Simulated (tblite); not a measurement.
**C$_{5}$H$_{10}$FN$_{3}$Si: geometry relaxation (part 1 of 2)**

C$_{5}$H$_{10}$FN$_{3}$Si, SMILES C[Si](C)(C)n1ncc(F)n1, computed with GFN2-xTB geometry optimisation, gas phase (tblite 0.8.0).

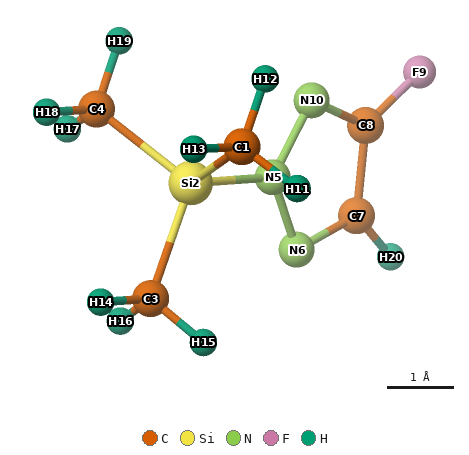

Figure 1. The starting structure (ball-and-stick view, seen at a tilt; atoms are numbered from 1 in the order of the input). Bond lengths as drawn: C–C 1.40 Å, C–F 1.33 Å, C–H 1.08 to 1.11 Å, C–N 1.34 Å, C–Si 1.87 to 1.88 Å, N–N 1.35 to 1.36 Å and N–Si 1.79 Å.

## Input file
```
{"job": {"kind": "relax", "xc": "GFN2-xTB", "basis": "xTB"}, "charge": 0, "multiplicity": 1}
C     -1.495800    -0.546600     1.522200
Si    -0.732800    -0.131100    -0.144800
C     -0.989600    -1.576200    -1.306800
C     -1.538900     1.407300    -0.854400
N      1.020200     0.168000     0.098000
N      1.957700    -0.580600    -0.538800
C      3.093200    -0.013900    -0.094700
C      2.786000     1.038900     0.778200
F      3.677800     1.807100     1.398000
N      1.454600     1.162400     0.902500
H     -1.042300    -1.434500     1.957900
H     -1.385300     0.283600     2.226300
H     -2.580000    -0.737500     1.419600
H     -2.063800    -1.760200    -1.451000
H     -0.544600    -2.477600    -0.917000
H     -0.563400    -1.360100    -2.277900
H     -1.091900     1.663900    -1.807400
H     -2.610500     1.229700    -0.996900
H     -1.416300     2.254900    -0.164600
H      4.060700    -0.386700    -0.402100
```

The first line tells a small driver script what to run in tblite; the rest is the geometry in Å.

Launch command:
```bash
OMP_NUM_THREADS=1 python <driver script> task.json out
```

## What the program printed
```
step      E/eV     max force
  0    -843.91740    3.511
  1    -844.10358    0.832
  2    -844.12520    0.288
  3    -844.13388    0.266
  4    -844.14285    0.349
  5    -844.15408    0.327
  6    -844.16118    0.229
  7    -844.16532    0.148
  8    -844.16803    0.146
  9    -844.17021    0.154
 10    -844.17217    0.180
 11    -844.17375    0.127
 12    -844.17542    0.151
 13    -844.17803    0.187
 14    -844.18248    0.261
 15    -844.18874    0.345
 16    -844.19467    0.282
 17    -844.19837    0.153
 18    -844.20020    0.104
 19    -844.20104    0.074
 20    -844.20161    0.062
 21    -844.20206    0.067
 22    -844.20248    0.053
 23    -844.20289    0.063
 24    -844.20330    0.057
 25    -844.20368    0.062
 26    -844.20399    0.057
 27    -844.20420    0.034
 28    -844.20431    0.022
 29    -844.20439    0.027
 30    -844.20446    0.028
 31    -844.20452    0.019
 32    -844.20457    0.012
 33    -844.20460    0.011
 34    -844.20463    0.012
 35    -844.20465    0.012
 36    -844.20467    0.009
```

## Trajectory as extended XYZ (Å, eV, eV/Å), 24 of the 37 frames kept, from step=0 to step=36
```
20
Properties=species:S:1:pos:R:3:forces:R:3 step=0 energy=-843.91740
C    -1.4958   -0.5466    1.5222   -0.5760   0.0430   0.5370
Si   -0.7328   -0.1311   -0.1448    0.0520   0.0170   0.2690
C    -0.9896   -1.5762   -1.3068   -0.3620  -0.1720  -0.3570
C    -1.5389    1.4073   -0.8544   -0.2120   0.5300   0.2250
N     1.0202    0.1680    0.0980   -0.3020  -0.2310  -0.2830
N     1.9577   -0.5806   -0.5388    0.1860   2.7010   2.2360
C     3.0932   -0.0139   -0.0947   -0.1130  -0.9350  -0.7040
C     2.7860    1.0389    0.7782   -0.7660   0.0230   0.0320
F     3.6778    1.8071    1.3980   -0.3000  -0.0580  -0.0530
N     1.4546    1.1624    0.9025    1.3730  -1.7980  -1.4750
H    -1.0423   -1.4345    1.9579   -0.0740   0.0980   0.0630
H    -1.3853    0.2836    2.2263    0.0130  -0.2690  -0.0910
H    -2.5800   -0.7375    1.4196    0.6100   0.0700   0.0550
H    -2.0638   -1.7602   -1.4510    0.4290   0.0530   0.0730
H    -0.5446   -2.4776   -0.9170    0.1000  -0.2200  -0.0630
H    -0.5634   -1.3601   -2.2779    0.0720  -0.1620  -0.1210
H    -1.0919    1.6639   -1.8074   -0.1060   0.1720  -0.0660
H    -2.6105    1.2297   -0.9969    0.3480   0.1760  -0.0150
H    -1.4163    2.2549   -0.1646   -0.1050  -0.2370  -0.3890
H     4.0607   -0.3867   -0.4021   -0.2650   0.1980   0.1270
20
Properties=species:S:1:pos:R:3:forces:R:3 step=2 energy=-844.12520
C    -1.5055   -0.5464    1.5340    0.0600  -0.0080   0.1200
Si   -0.7342   -0.1311   -0.1382   -0.2060  -0.0440   0.0800
C    -0.9940   -1.5803   -1.3138    0.1350  -0.0360  -0.0370
C    -1.5415    1.4173   -0.8514    0.0820   0.0200  -0.0320
N     1.0121    0.1650    0.0931   -0.0310   0.1030   0.0380
N     1.9546   -0.5359   -0.5015    0.0000  -0.0510  -0.0320
C     3.0984   -0.0228   -0.1005   -0.0180   0.0950   0.1170
C     2.7840    1.0337    0.7741    0.0800  -0.2180  -0.1700
F     3.6666    1.8052    1.3964   -0.2630   0.0710   0.0550
N     1.4737    1.1308    0.8768    0.0760  -0.0080  -0.0040
H    -1.0447   -1.4318    1.9603   -0.0530   0.0120   0.1270
H    -1.3850    0.2781    2.2262    0.0070  -0.0210   0.1480
H    -2.5681   -0.7364    1.4211    0.0280  -0.0180   0.0460
H    -2.0558   -1.7595   -1.4498    0.0430  -0.0260  -0.0060
H    -0.5426   -2.4826   -0.9198    0.0290  -0.1010  -0.1150
H    -0.5615   -1.3649   -2.2819    0.0550  -0.1410  -0.1250
H    -1.0955    1.6689   -1.8082   -0.0950   0.1550  -0.0190
H    -2.6028    1.2348   -0.9975    0.0730   0.1370  -0.0300
H    -1.4190    2.2524   -0.1727   -0.0530   0.1510  -0.0760
H     4.0556   -0.3838   -0.4007    0.0540  -0.0700  -0.0860
20
Properties=species:S:1:pos:R:3:forces:R:3 step=3 energy=-844.13388
C    -1.5050   -0.5466    1.5378    0.0400   0.0100   0.0780
Si   -0.7388   -0.1320   -0.1357   -0.1030  -0.0350   0.0160
C    -0.9913   -1.5815   -1.3152    0.0910  -0.0200  -0.0310
C    -1.5399    1.4186   -0.8520    0.0560   0.0260   0.0000
N     1.0103    0.1670    0.0935    0.0170   0.0380   0.0040
N     1.9532   -0.5338   -0.4995    0.0170  -0.1220  -0.0950
C     3.0997   -0.0203   -0.0974    0.0450  -0.2170  -0.1480
C     2.7875    1.0280    0.7695   -0.0580   0.0890   0.0880
F     3.6594    1.8064    1.3973   -0.1950   0.0800   0.0630
N     1.4758    1.1281    0.8747    0.0340   0.0930   0.0700
H    -1.0462   -1.4312    1.9632   -0.0210  -0.0350   0.1460
H    -1.3848    0.2771    2.2294    0.0090   0.0060   0.1640
H    -2.5664   -0.7367    1.4222   -0.0110  -0.0210   0.0570
H    -2.0542   -1.7600   -1.4498    0.0590  -0.0280  -0.0140
H    -0.5419   -2.4852   -0.9226    0.0370  -0.0970  -0.1020
H    -0.5601   -1.3685   -2.2850    0.0510  -0.1250  -0.0960
H    -1.0979    1.6727   -1.8086   -0.0540   0.1410  -0.0480
H    -2.6005    1.2383   -0.9982    0.0270   0.1210  -0.0330
H    -1.4204    2.2555   -0.1751   -0.0350   0.1460  -0.0580
H     4.0561   -0.3851   -0.4025   -0.0070  -0.0490  -0.0630
20
Properties=species:S:1:pos:R:3:forces:R:3 step=5 energy=-844.15408
C    -1.5028   -0.5465    1.5521   -0.0060   0.0060   0.0250
Si   -0.7516   -0.1357   -0.1300    0.2120   0.0320  -0.0930
C    -0.9805   -1.5863   -1.3211    0.0050  -0.0290  -0.0240
C    -1.5338    1.4251   -0.8529   -0.0370   0.0900  -0.0010
N     1.0071    0.1714    0.0929    0.0470  -0.0950  -0.0470
N     1.9499   -0.5354   -0.4998    0.0120  -0.0800  -0.0710
C     3.1033   -0.0280   -0.0997   -0.1220  -0.1910  -0.1590
C     2.7915    1.0202    0.7646   -0.2270   0.1730   0.1600
F     3.6325    1.8154    1.4044    0.0730   0.1160   0.0960
N     1.4810    1.1273    0.8737   -0.0650   0.0210  -0.0070
H    -1.0505   -1.4325    1.9800    0.0200  -0.0510   0.1230
H    -1.3839    0.2751    2.2475    0.0030   0.0060   0.1150
H    -2.5628   -0.7386    1.4293   -0.0510  -0.0060   0.0990
H    -2.0456   -1.7632   -1.4509    0.0690  -0.0400  -0.0430
H    -0.5374   -2.4974   -0.9356    0.0470  -0.0350  -0.0550
H    -0.5536   -1.3845   -2.2977    0.0320  -0.0520   0.0090
H    -1.1064    1.6905   -1.8129    0.0430   0.0570  -0.0390
H    -2.5940    1.2541   -1.0020   -0.0680   0.0620  -0.0250
H    -1.4256    2.2715   -0.1846    0.0280   0.0800  -0.0070
H     4.0578   -0.3918   -0.4111   -0.0150  -0.0660  -0.0570
20
Properties=species:S:1:pos:R:3:forces:R:3 step=6 energy=-844.16118
C    -1.5017   -0.5464    1.5592    0.0000  -0.0010  -0.0040
Si   -0.7529   -0.1367   -0.1293    0.2060   0.0540  -0.0840
C    -0.9753   -1.5892   -1.3243   -0.0010  -0.0240  -0.0070
C    -1.5318    1.4300   -0.8535   -0.0550   0.0860  -0.0140
N     1.0064    0.1715    0.0918    0.0140  -0.1240  -0.0600
N     1.9481   -0.5383   -0.5019    0.0190  -0.0190  -0.0220
C     3.1026   -0.0340   -0.1029   -0.1310  -0.0120  -0.0260
C     2.7896    1.0194    0.7649   -0.1150   0.0760   0.0720
F     3.6217    1.8218    1.4096    0.0940   0.0500   0.0460
N     1.4813    1.1273    0.8730   -0.1250  -0.0430  -0.0570
H    -1.0521   -1.4340    1.9901    0.0180  -0.0150   0.0840
H    -1.3834    0.2742    2.2581   -0.0010  -0.0180   0.0600
H    -2.5622   -0.7396    1.4346   -0.0310   0.0080   0.1080
H    -2.0404   -1.7655   -1.4524    0.0480  -0.0430  -0.0520
H    -0.5344   -2.5035   -0.9427    0.0490  -0.0070  -0.0270
H    -0.5499   -1.3929   -2.3032    0.0280  -0.0150   0.0360
H    -1.1093    1.6997   -1.8155    0.0660   0.0190  -0.0130
H    -2.5925    1.2626   -1.0043   -0.0760   0.0390  -0.0140
H    -1.4273    2.2805   -0.1890    0.0510   0.0430   0.0110
H     4.0583   -0.3964   -0.4162   -0.0590  -0.0520  -0.0360
20
Properties=species:S:1:pos:R:3:forces:R:3 step=8 energy=-844.16803
C    -1.5000   -0.5464    1.5649    0.0260  -0.0030  -0.0220
Si   -0.7473   -0.1350   -0.1319   -0.0560   0.0240  -0.0110
C    -0.9700   -1.5926   -1.3270    0.0200   0.0000   0.0160
C    -1.5322    1.4378   -0.8550   -0.0170   0.0230  -0.0140
N     1.0060    0.1662    0.0882   -0.0210  -0.0600  -0.0340
N     1.9472   -0.5424   -0.5052    0.0360   0.0120   0.0110
C     3.0984   -0.0373   -0.1049    0.0000   0.1220   0.0810
C     2.7837    1.0210    0.7674    0.0170  -0.0210  -0.0280
F     3.6150    1.8284    1.4152   -0.0160  -0.0750  -0.0530
N     1.4757    1.1249    0.8696   -0.0910  -0.0620  -0.0510
H    -1.0529   -1.4352    2.0028    0.0050   0.0420   0.0090
H    -1.3830    0.2720    2.2698    0.0060  -0.0410  -0.0180
H    -2.5627   -0.7398    1.4449    0.0270   0.0220   0.0800
H    -2.0338   -1.7698   -1.4564    0.0170  -0.0370  -0.0430
H    -0.5291   -2.5093   -0.9502    0.0470   0.0130   0.0100
H    -0.5450   -1.4010   -2.3067    0.0350   0.0200   0.0240
H    -1.1088    1.7088   -1.8180    0.0490  -0.0060   0.0220
H    -2.5944    1.2723   -1.0069   -0.0220   0.0310   0.0010
H    -1.4261    2.2907   -0.1924    0.0490   0.0020   0.0110
H     4.0542   -0.4025   -0.4221   -0.1110  -0.0060   0.0080
20
Properties=species:S:1:pos:R:3:forces:R:3 step=9 energy=-844.17021
C    -1.4988   -0.5465    1.5658    0.0240   0.0000  -0.0130
Si   -0.7459   -0.1336   -0.1336   -0.1530  -0.0050   0.0160
C    -0.9680   -1.5936   -1.3273    0.0220   0.0050   0.0120
C    -1.5331    1.4410   -0.8559    0.0070  -0.0050  -0.0040
N     1.0056    0.1624    0.0859   -0.0320  -0.0210  -0.0200
N     1.9481   -0.5435   -0.5062    0.0150  -0.0050   0.0010
C     3.0965   -0.0357   -0.1040    0.0520   0.0950   0.0650
C     2.7810    1.0219    0.7683   -0.0220  -0.0370  -0.0470
F     3.6136    1.8286    1.4157   -0.0480  -0.0770  -0.0560
N     1.4713    1.1225    0.8671   -0.0250  -0.0310  -0.0160
H    -1.0529   -1.4346    2.0071    0.0110   0.0430  -0.0170
H    -1.3827    0.2703    2.2730    0.0180  -0.0260  -0.0330
H    -2.5624   -0.7393    1.4505    0.0370   0.0200   0.0560
H    -2.0313   -1.7722   -1.4590    0.0140  -0.0350  -0.0340
H    -0.5260   -2.5106   -0.9521    0.0440   0.0200   0.0230
H    -0.5426   -1.4027   -2.3067    0.0390   0.0290   0.0140
H    -1.1069    1.7113   -1.8182    0.0310  -0.0070   0.0270
H    -2.5961    1.2760   -1.0077    0.0090   0.0380   0.0030
H    -1.4242    2.2938   -0.1929    0.0380  -0.0110   0.0040
H     4.0497   -0.4046   -0.4237   -0.0800   0.0090   0.0180
20
Properties=species:S:1:pos:R:3:forces:R:3 step=11 energy=-844.17375
C    -1.4961   -0.5465    1.5671   -0.0070   0.0070   0.0210
Si   -0.7514   -0.1321   -0.1356   -0.1170  -0.0430   0.0240
C    -0.9640   -1.5953   -1.3276    0.0030   0.0000  -0.0110
C    -1.5341    1.4462   -0.8571    0.0280  -0.0240   0.0170
N     1.0030    0.1551    0.0811   -0.0480   0.0220  -0.0020
N     1.9504   -0.5454   -0.5075   -0.0410  -0.0210  -0.0150
C     3.0946   -0.0307   -0.1011   -0.0040  -0.0510  -0.0410
C     2.7742    1.0224    0.7680   -0.0670  -0.0120  -0.0240
F     3.6086    1.8257    1.4142   -0.0500  -0.0130  -0.0080
N     1.4627    1.1174    0.8626    0.0040   0.0180   0.0290
H    -1.0516   -1.4319    2.0131    0.0420   0.0040  -0.0450
H    -1.3809    0.2668    2.2767    0.0480   0.0380  -0.0260
H    -2.5603   -0.7374    1.4626    0.0030   0.0020   0.0150
H    -2.0259   -1.7783   -1.4651    0.0160  -0.0390  -0.0250
H    -0.5186   -2.5115   -0.9539    0.0340   0.0360   0.0400
H    -0.5363   -1.4039   -2.3060    0.0420   0.0420   0.0110
H    -1.1022    1.7150   -1.8173    0.0090  -0.0120   0.0180
H    -2.5981    1.2846   -1.0089    0.0340   0.0520  -0.0020
H    -1.4190    2.2983   -0.1936    0.0220  -0.0230   0.0040
H     4.0396   -0.4077   -0.4255    0.0500   0.0170   0.0180
20
Properties=species:S:1:pos:R:3:forces:R:3 step=13 energy=-844.17803
C    -1.4938   -0.5458    1.5710   -0.0370   0.0100   0.0460
Si   -0.7671   -0.1341   -0.1356    0.1140  -0.0280  -0.0120
C    -0.9590   -1.5973   -1.3290   -0.0180  -0.0100  -0.0240
C    -1.5328    1.4503   -0.8570    0.0140  -0.0040   0.0210
N     0.9953    0.1486    0.0753   -0.0410   0.0190   0.0130
N     1.9489   -0.5486   -0.5097   -0.1370  -0.0200  -0.0270
C     3.0905   -0.0290   -0.1011   -0.0920  -0.1310  -0.0970
C     2.7630    1.0212    0.7650   -0.0610  -0.0070   0.0060
F     3.5976    1.8208    1.4116   -0.0140   0.0680   0.0500
N     1.4514    1.1121    0.8591   -0.0090   0.0090   0.0000
H    -1.0463   -1.4284    2.0160    0.0640  -0.0440  -0.0400
H    -1.3741    0.2664    2.2787    0.0670   0.0930   0.0010
H    -2.5577   -0.7351    1.4782   -0.0590  -0.0210   0.0060
H    -2.0182   -1.7892   -1.4748    0.0140  -0.0540  -0.0320
H    -0.5067   -2.5093   -0.9523    0.0220   0.0410   0.0390
H    -0.5249   -1.4013   -2.3041    0.0350   0.0430   0.0210
H    -1.0958    1.7181   -1.8146    0.0140  -0.0260  -0.0050
H    -2.5974    1.2995   -1.0105    0.0070   0.0520  -0.0130
H    -1.4108    2.3014   -0.1940    0.0220  -0.0190   0.0280
H     4.0328   -0.4096   -0.4259    0.0980   0.0300   0.0210
20
Properties=species:S:1:pos:R:3:forces:R:3 step=14 energy=-844.18248
C    -1.4922   -0.5448    1.5764   -0.0460   0.0110   0.0470
Si   -0.7823   -0.1373   -0.1357    0.2590   0.0010  -0.0340
C    -0.9539   -1.5997   -1.3312   -0.0250  -0.0120  -0.0240
C    -1.5308    1.4543   -0.8563   -0.0010   0.0140   0.0160
N     0.9854    0.1424    0.0695   -0.0230   0.0130   0.0270
N     1.9433   -0.5529   -0.5131   -0.1750  -0.0100  -0.0300
C     3.0838   -0.0304   -0.1034   -0.1450  -0.1380  -0.0970
C     2.7498    1.0192    0.7614   -0.0040  -0.0250   0.0170
F     3.5845    1.8170    1.4097   -0.0130   0.0960   0.0660
N     1.4386    1.1067    0.8555   -0.0130  -0.0080  -0.0360
H    -1.0385   -1.4256    2.0175    0.0610  -0.0600  -0.0310
H    -1.3647    0.2687    2.2804    0.0710   0.1070   0.0110
H    -2.5564   -0.7332    1.4954   -0.0850  -0.0350   0.0110
H    -2.0095   -1.8028   -1.4863    0.0140  -0.0640  -0.0390
H    -0.4931   -2.5053   -0.9491    0.0100   0.0370   0.0270
H    -0.5114   -1.3970   -2.3014    0.0230   0.0350   0.0280
H    -1.0885    1.7205   -1.8115    0.0190  -0.0370  -0.0200
H    -2.5963    1.3175   -1.0127   -0.0150   0.0430  -0.0190
H    -1.4012    2.3040   -0.1935    0.0260  -0.0160   0.0500
H     4.0281   -0.4106   -0.4254    0.0660   0.0470   0.0300
20
Properties=species:S:1:pos:R:3:forces:R:3 step=16 energy=-844.19467
C    -1.4890   -0.5410    1.5946   -0.0090   0.0170  -0.0050
Si   -0.8168   -0.1466   -0.1375    0.2720   0.0670  -0.0290
C    -0.9396   -1.6073   -1.3385   -0.0090   0.0010   0.0010
C    -1.5245    1.4666   -0.8534   -0.0190   0.0350  -0.0050
N     0.9541    0.1248    0.0541    0.0200   0.0130   0.0460
N     1.9167   -0.5673   -0.5260   -0.1370   0.0010  -0.0270
C     3.0553   -0.0405   -0.1144   -0.1150  -0.0440  -0.0070
C     2.7105    1.0102    0.7505    0.0940  -0.0820   0.0110
F     3.5422    1.8085    1.4058   -0.0540   0.0700   0.0310
N     1.3992    1.0903    0.8427    0.0490  -0.0110  -0.0640
H    -1.0115   -1.4194    2.0190   -0.0110  -0.0140  -0.0130
H    -1.3312    0.2816    2.2846    0.0390   0.0380  -0.0140
H    -2.5565   -0.7292    1.5492   -0.0260  -0.0340   0.0330
H    -1.9820   -1.8486   -1.5245    0.0450  -0.0560  -0.0370
H    -0.4508   -2.4904   -0.9372   -0.0300   0.0130  -0.0210
H    -0.4687   -1.3808   -2.2909   -0.0230  -0.0080   0.0290
H    -1.0644    1.7246   -1.8028    0.0120  -0.0540  -0.0290
H    -2.5932    1.3748   -1.0201   -0.0110   0.0040  -0.0110
H    -1.3693    2.3100   -0.1881    0.0310  -0.0260   0.0760
H     4.0143   -0.4096   -0.4211   -0.1180   0.0710   0.0350
20
Properties=species:S:1:pos:R:3:forces:R:3 step=17 energy=-844.19837
C    -1.4885   -0.5394    1.5993    0.0230   0.0170  -0.0380
Si   -0.8208   -0.1481   -0.1385    0.1060   0.0620  -0.0070
C    -0.9361   -1.6091   -1.3404    0.0140   0.0190   0.0210
C    -1.5229    1.4701   -0.8524    0.0030   0.0230  -0.0060
N     0.9454    0.1206    0.0511    0.0210   0.0220   0.0350
N     1.9057   -0.5716   -0.5305   -0.0620   0.0010  -0.0140
C     3.0443   -0.0452   -0.1184   -0.0510   0.0000   0.0290
C     2.7010    1.0058    0.7477    0.0740  -0.0700   0.0070
F     3.5292    1.8075    1.4052   -0.0600   0.0300  -0.0010
N     1.3896    1.0860    0.8382    0.0600   0.0100  -0.0280
H    -1.0036   -1.4181    2.0179   -0.0420   0.0200  -0.0060
H    -1.3204    0.2868    2.2846    0.0170  -0.0080  -0.0300
H    -2.5574   -0.7289    1.5647    0.0270  -0.0170   0.0320
H    -1.9734   -1.8631   -1.5362    0.0450  -0.0370  -0.0260
H    -0.4396   -2.4851   -0.9334   -0.0320  -0.0080  -0.0320
H    -0.4572   -1.3755   -2.2868   -0.0280  -0.0230   0.0110
H    -1.0572    1.7237   -1.8008    0.0020  -0.0430  -0.0180
H    -2.5923    1.3909   -1.0224    0.0040  -0.0110  -0.0010
H    -1.3594    2.3102   -0.1843    0.0260  -0.0300   0.0610
H     4.0084   -0.4070   -0.4186   -0.1460   0.0430   0.0110
20
Properties=species:S:1:pos:R:3:forces:R:3 step=19 energy=-844.20104
C    -1.4874   -0.5379    1.5989    0.0260   0.0110  -0.0380
Si   -0.8169   -0.1459   -0.1393   -0.0730   0.0130   0.0020
C    -0.9344   -1.6086   -1.3400    0.0190   0.0170   0.0170
C    -1.5219    1.4720   -0.8521    0.0170  -0.0030   0.0010
N     0.9434    0.1209    0.0520   -0.0110   0.0340   0.0090
N     1.8986   -0.5730   -0.5327    0.0050   0.0100   0.0160
C     3.0373   -0.0484   -0.1193    0.0020   0.0030   0.0250
C     2.7007    1.0016    0.7476   -0.0030  -0.0030   0.0160
F     3.5223    1.8093    1.4053   -0.0170   0.0020  -0.0130
N     1.3895    1.0857    0.8360    0.0130   0.0260   0.0290
H    -1.0027   -1.4171    2.0169   -0.0280   0.0220  -0.0040
H    -1.3156    0.2889    2.2830    0.0080  -0.0160  -0.0280
H    -2.5566   -0.7297    1.5710    0.0470   0.0070   0.0080
H    -1.9685   -1.8697   -1.5413    0.0220  -0.0070  -0.0050
H    -0.4375   -2.4837   -0.9335   -0.0090  -0.0220  -0.0150
H    -0.4547   -1.3746   -2.2851   -0.0090  -0.0160  -0.0150
H    -1.0548    1.7211   -1.8012   -0.0030  -0.0140  -0.0050
H    -2.5916    1.3956   -1.0231    0.0200  -0.0140   0.0120
H    -1.3548    2.3085   -0.1798    0.0190  -0.0230   0.0260
H     4.0007   -0.4042   -0.4174   -0.0460  -0.0240  -0.0370
```

The GFN2-xTB geometry optimisation behind this (20 atoms in its input) took 0.77 s on one thread of Intel Xeon Platinum 8488C, with a peak memory of 0.18 GiB. The host was shared, so the time is rough.
